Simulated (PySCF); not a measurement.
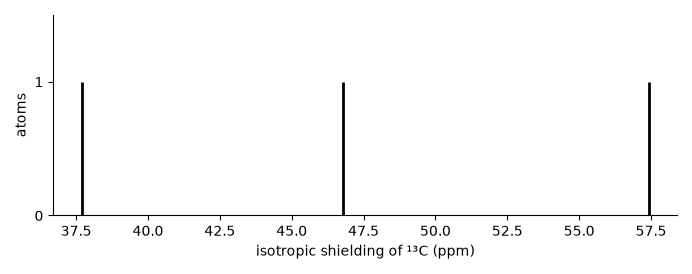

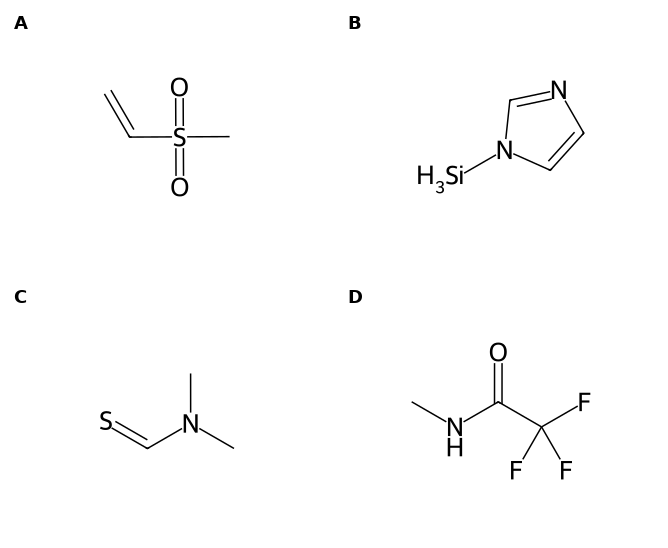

The sticks are computed shieldings of one of the molecules, for one fixed geometry (PBE0-D3(BJ)/def2-SVP) with near-equal lines merged to their mean. Low shielding means a high chemical shift. Method: GIAO PBE0/pcSseg-1 NMR shielding, non-relativistic, IEF-PCM chloroform (PySCF 2.14.0).

Which molecule gives this pattern?

B, `[SiH3]n1ccnc1`. Its 3 C atoms give lines at 37.7, 46.8, 57.4 ppm.

Run times: 4 timed runs behind this (PBE0/pcSseg-1 NMR shielding; inputs of 12 atoms) needed 21 to 32 s of wall time each, on one thread (processor not recorded).
